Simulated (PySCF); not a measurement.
## Electronic structure of C4H5F in real space

The calculation's input:

```
{"job": {"kind": "nmr", "xc": "PBE0", "basis": "pcSseg-1"}, "charge": 0, "multiplicity": 1}
F     -1.771698     0.848162     0.626502
C     -0.805769     0.413909    -0.247581
C      0.572174     0.993545    -0.064389
C      1.124100    -0.190904     0.183554
C     -0.170431    -0.955230     0.106887
H     -1.233979     0.494308    -1.251404
H      0.928964     2.003572    -0.131646
H      2.128538    -0.526499     0.362840
H     -0.240030    -1.722046    -0.663202
H     -0.522986    -1.354163     1.055912
```

Command:

```sh
OMP_NUM_THREADS=1 python probes_run.py task.json out
```

Geometry: GFN2-xTB.

The calculation used PySCF 2.14.0, PBE0/pcSseg-1, SCF density, gas phase, non-relativistic.

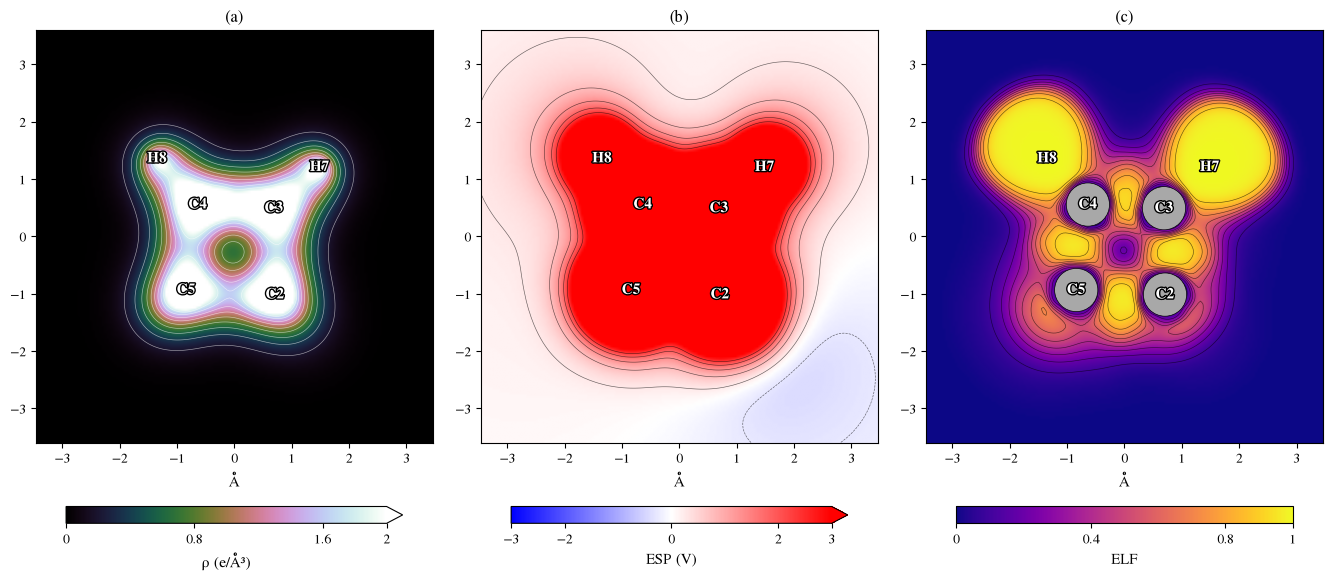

Figure 1. (a) electron density; (b) molecular electrostatic potential; (c) electron localisation function on the plane of atoms C3, C2 and C5. Grey discs cover the atomic cores in the ELF map.

What do the fields say about this system?

Answer.
- The plane passes through C and H nuclei.
- C–C (1.33 Å): ρ at the midpoint is about 2.3 e/Å³; the ELF peaks at about 0.90 between the atoms; a short, multiple covalent bond.
- C–H (1.07 Å): ρ at the midpoint is about 2 e/Å³; the ELF climbs to about 1 towards the hydrogen, as it does in any bond to H (an ordinary covalent bond to hydrogen).
- C–C (1.51 Å): the density is about 1.7 e/Å³ at the midpoint; the ELF peaks at about 0.95 between the atoms, as expected for localised, covalent bonding.
- In this plane, outside the dense part of the molecule, the potential is most negative (−0.4 V) near F1, which lies off the plane.

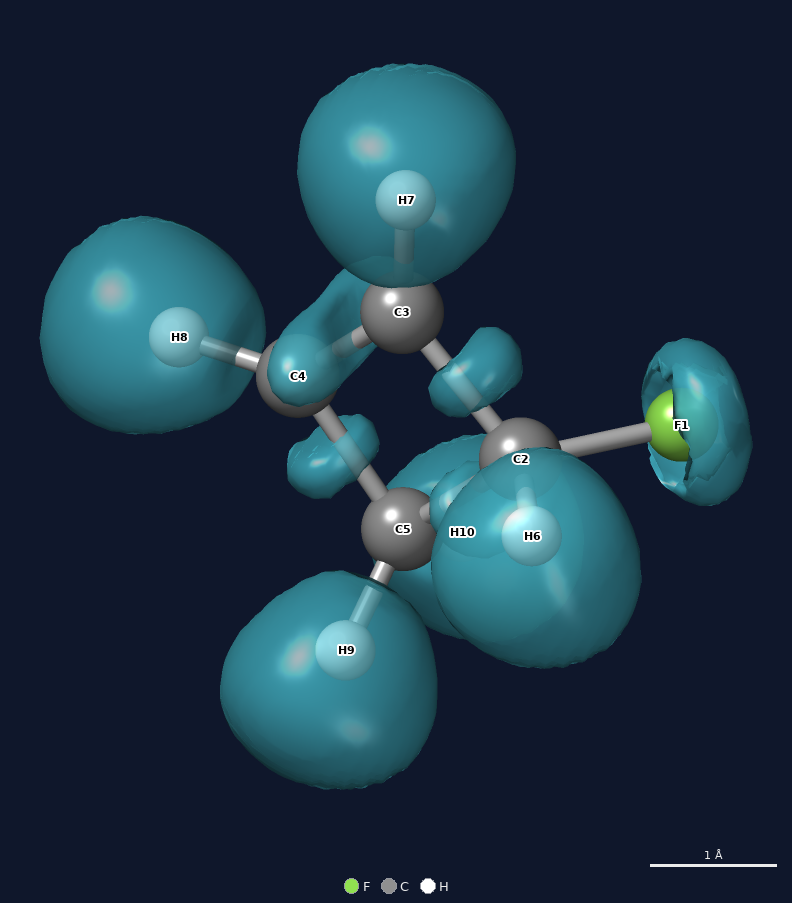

Figure 2. Isosurface of the ELF at 0.85 (cyan), seen at a tilt. Core shells and regions of very low density are left out.

What do the ELF domains correspond to?

Answer. At this value the surface marks out four regions between bonded C–C atoms (shared pairs), five regions around hydrogen nuclei and one region wrapped around F (its lone pairs, merged into a ring or cap).


 C–F (1.37 Å): the ELF peaks at about 0.85 between the atoms (a polar covalent bond).

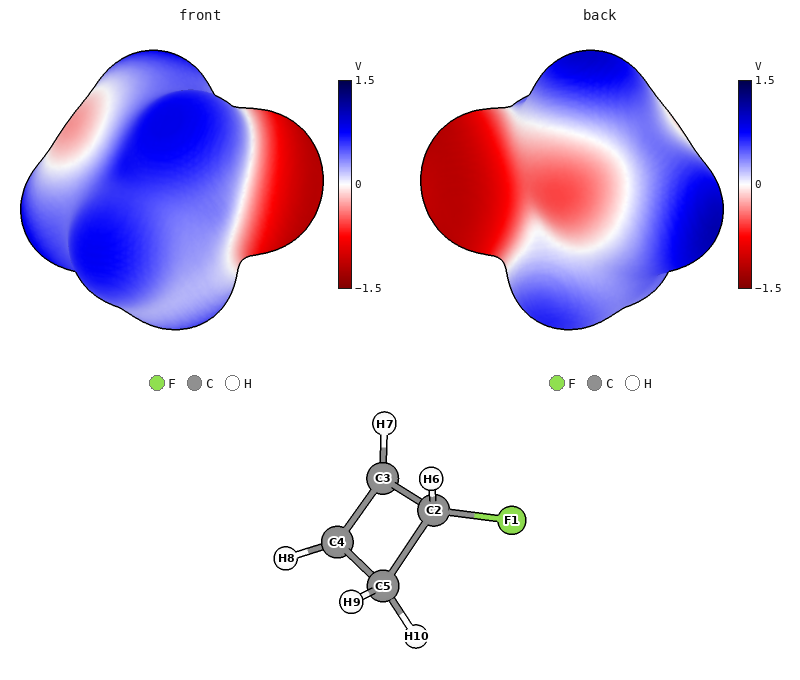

Figure 3. The electrostatic potential painted on the density surface at 0.002 e/bohr³, seen from the front and from behind; red is negative and blue positive. The bare structure is drawn below in the same view.

Where is the surface potential most negative and most positive?

Answer. The most negative region (about −1.1 V) lies over F1, the most positive (about +1.0 V) over H8.

What dipole moment does the calculation give?

Answer. Its dipole moment is 1.88 D.

Timing: the PBE0/pcSseg-1 NMR shielding run behind this (10 atoms in its input) took 16 s on one thread of Arm Neoverse N1, with a peak memory of 0.5 GiB. The host was shared with other jobs, which can slow a run.
